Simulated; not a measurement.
# BHLYP/6-31G(d) (spherical functions) run of C5H12O (2-pentanol)

What is the electronic atomisation energy of C5H12O (2-pentanol) at BHLYP/6-31G* (spherical functions)? 

The calculation is run with an electronic-structure code.

37 further runs of the same task are left out: 37 set aside as unsound or not needed. Runs told in other sessions of the task aren't counted.

### 1 The molecule

C5H12O has 18 atoms, charge 0, and is taken as a singlet. SMILES: `CCCC(C)O`. The coordinates come from a PBE0-D4/def2-TZVP relaxation. This is one conformer, not always the lowest.

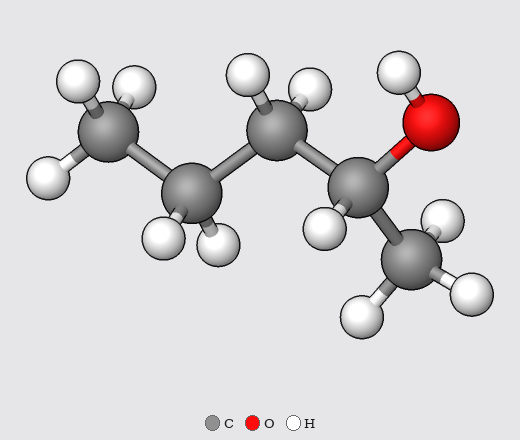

Viewed from a chosen angle; carbon grey, oxygen red, hydrogen white.

### 2 The energy at BHLYP/6-31G(d) (spherical functions)

in.yaml

```yaml
crystal:
  periodic: [false, false, false]
  atoms:
    - {symbol: C, position_ang: [-1.011260, 2.323560, 0.036870]}
    - {symbol: C, position_ang: [-0.663540, 0.913840, 0.483510]}
    - {symbol: C, position_ang: [0.408210, 0.274130, -0.384150]}
    - {symbol: C, position_ang: [0.886710, -1.087800, 0.096660]}
    - {symbol: C, position_ang: [-0.189550, -2.148180, 0.063310]}
    - {symbol: O, position_ang: [1.943270, -1.567700, -0.720790]}
    - {symbol: H, position_ang: [-1.787470, 2.764130, 0.666550]}
    - {symbol: H, position_ang: [-0.136280, 2.978190, 0.080190]}
    - {symbol: H, position_ang: [-1.375750, 2.330480, -0.994100]}
    - {symbol: H, position_ang: [-0.323400, 0.931770, 1.525780]}
    - {symbol: H, position_ang: [-1.566830, 0.296130, 0.468850]}
    - {symbol: H, position_ang: [0.050000, 0.171700, -1.415380]}
    - {symbol: H, position_ang: [1.275450, 0.948070, -0.423340]}
    - {symbol: H, position_ang: [1.244420, -0.982250, 1.134110]}
    - {symbol: H, position_ang: [0.228800, -3.112940, 0.354670]}
    - {symbol: H, position_ang: [-0.595470, -2.242090, -0.947390]}
    - {symbol: H, position_ang: [-1.004250, -1.906330, 0.747590]}
    - {symbol: H, position_ang: [2.616940, -0.884720, -0.772930]}
basis:
  gaussian:
    orbitals: 6-31G_st_-spherical.json
total_charge: 0
hamiltonian:
  xc: {name: BHLYP}
accuracy: high
output: {orbitals: {seedname: orbitals}}
```

The basis set 6-31G* is read from a file made from the Basis Set Exchange's data (not shown).

The run is started by

```bash
$ dft run in.yaml --threads 1 --pin off --max-ram 3480MiB --events-out events.jsonl --progress --plain --runs-dir runs
```

Standard output:

```text
Warning: RAYON_NUM_THREADS=1 ignored (pool sized by the plan → 1); use --threads N
Functional definition: BHLYP
  name "BHLYP"
  parameter a = 0.5
  exchange = (1 - a)*b88_x + a*exact_x
  correlation = lyp_c
2812 factors; integrals over basis functions are off by at most 1.0e-8 eV
mean field evaluation 1: about -7417.2812 eV, gradient 5.2e1 eV
mean field evaluation 2: about -7419.2170 eV, gradient 4.5e1 eV
mean field evaluation 4: about -7423.3438 eV, gradient 2.1e0 eV
mean field evaluation 8: about -7423.3447 eV, gradient 5.8e-2 eV
mean field evaluation 16: about -7423.3447 eV, gradient 8.6e-6 eV
mean field -7423.34467624 eV, -272.8028851282 hartree, gradient 2.3e-8 eV, S^2 0.000000; 0 other end points of the search recorded, 0 dependent functions left out
reference -7423.34470449 eV, -272.8028861663 hartree; 25, 25 occupied and 83, 83 virtual orbitals, 2812 factors
Total energy: -7423.34470449 eV, -272.8028861663 hartree
```

Run time: 18 s. Hardware: 1 thread of Intel Xeon Platinum 8259CL at 2.50GHz (Skylake/Cascade Lake), shared host; peak memory 0.49 GiB.

### 3 The C atom at the same level

molecule.yaml

```yaml
crystal:
  periodic: [false, false, false]
  atoms:
    - {symbol: C, position_ang: [0.000000, 0.000000, 0.000000]}
basis:
  gaussian:
    orbitals: 6-31G_st_-spherical.json
magnetization:
  spin_polarized: true
  initial_magnetization: 2
accuracy: high
hamiltonian:
  xc: {name: BHLYP}
total_charge: 0
```

The basis set 6-31G* is read from a file made from the Basis Set Exchange's data (not shown).

Run the same way, it converges to -37.83454 Eh (log not shown).

### 4 The H atom

molecule.yaml

```yaml
crystal:
  periodic: [false, false, false]
  atoms:
    - symbol: H
      position_ang: [0.000000, 0.000000, 0.000000]
basis:
  gaussian: {orbitals: "6-31G*"}
hamiltonian: {xc: {name: BHLYP}}
magnetization: {spin_polarized: true, initial_magnetization: 1}
accuracy: high
```

Run the same way, it converges to -0.49683 Eh (log not shown).

### 5 The O atom, same level

molecule.yaml

```yaml
crystal:
  periodic: [false, false, false]
  atoms:
    - {symbol: O, position_ang: [0.000000, 0.000000, 0.000000]}
basis:
  gaussian:
    orbitals: 6-31G_st_-spherical.json
magnetization:
  spin_polarized: true
  initial_magnetization: 2
hamiltonian:
  xc: {name: BHLYP}
accuracy: high
```

The basis set 6-31G* is read from a file made from the Basis Set Exchange's data (not shown).

Run the same way, it converges to -75.04275 Eh (log not shown).

### 6 Outcome

At BHLYP/6-31G* (spherical functions):

```
                     quantity          value
       molecule: total energy  -272.80289 Eh
        molecule: HOMO energy       -8.94 eV
        molecule: LUMO energy        3.40 eV
      molecule: HOMO–LUMO gap       12.34 eV
         C atom: total energy   -37.83454 Eh
                 C atom: ⟨S²⟩          2.003
         H atom: total energy    -0.49683 Eh
                 H atom: ⟨S²⟩          0.750
         O atom: total energy   -75.04275 Eh
                 O atom: ⟨S²⟩          2.003
electronic atomisation energy      71.441 eV
```

What this shows: Taking the molecule apart into free atoms costs 71.44 eV (6893 kJ/mol), before zero-point energy and without spin-orbit coupling.
